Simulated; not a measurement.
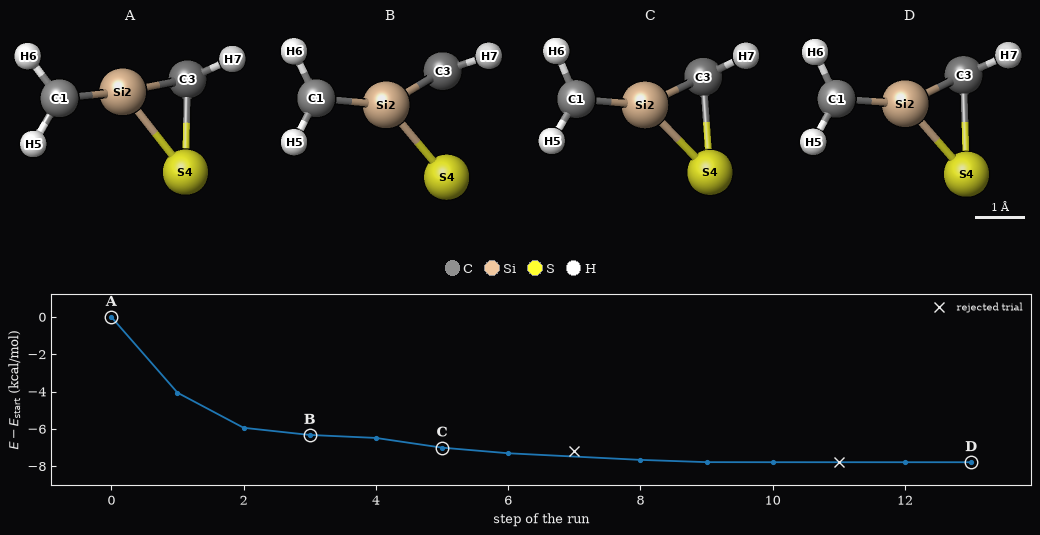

Frames of a relaxation of C₂H₃SSi (charge −1), marked on the history of the run. Style: ball-and-stick. Shown at a tilt.

These are results of RKS PBE0-D4/def2-TZVPD, not measurements. Settings: force threshold 0.005 eV/Å; at most 200 steps.

Describe the path.

Answer. The largest move after the best rigid fit is that of Si2, 0.25 Å. Largest moves by element: Si 0.25 Å, C 0.20 Å, H 0.18 Å, S 0.08 Å. Some distances before and after: Si2–S4 2.196 → 2.067 Å, C3–S4 1.974 → 2.072 Å, C1–Si2 1.773 → 1.714 Å, Si2–C3 1.808 → 1.773 Å. Among the angles between lasting bonds that change: C1–Si2–C3 176.0° → 155.3°, C1–Si2–S4 125.6° → 138.9°, C3–Si2–S4 58.1° → 64.8°. Over 11 accepted moves (13 points after the start) the energy falls by 7.78 kcal/mol. The largest force component goes from 1.3 to 0.0026 eV/Å. The line search rejected the trial steps at points 7, 11 of the run. From step 0 to 3: Si2 moves most (0.28 Å), energy −6.32 kcal/mol. From step 3 to 5: C and S atoms move most (0.12 Å), energy −0.68 kcal/mol. From step 5 to 13: S4 moves most (0.09 Å), energy −0.78 kcal/mol.

The PBE0-D4/def2-TZVPD relaxation behind this (7 atoms in its input) needed 59 s of wall time on 2 threads of Intel Xeon 6975P-C. Launch command: `dft run in.yaml --threads 2 --pin off --events-out ev --progress --plain --max-ram 4352MiB`. The host was shared, so the time is rough. The program was a development build.
